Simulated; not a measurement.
# Structure of SiTe₂

SiTe₂ (space group Pmn2₁, No. 31), a = 3.778 Å, b = 7.705 Å and c = 6.585 Å. The picture shows the structure after relaxing cell and atoms with r²SCAN.

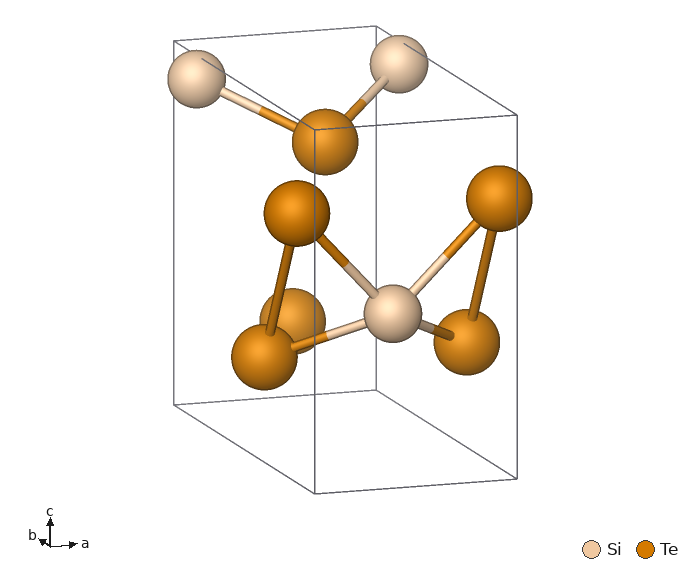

Thin lines mark the conventional cell.

Around each Si lie five Te, three at 2.57–2.59 Å and two at 2.77 Å. Of the 4 Te atoms in the cell, 2 have two Si and one Te neighbours, two at 2.59 Å and one at 3.46 Å. The other 2 have three Si and one Te neighbours, three at 2.57–2.77 Å and one at 3.46 Å. The bonds drawn link the atoms into layers; none run from one layer to the next.

With 2 formula units in a cell of 191.7 Å³ the density is 4.91 g/cm³. The structure was constructed for the calculation and doesn't come from an experiment.

Run time: 11 min on 8 threads of Arm Neoverse N1, shared host (cell relaxation, r2SCAN, SiTe2, 6 atoms, k-mesh 6×6×12, cutoff 500 eV).
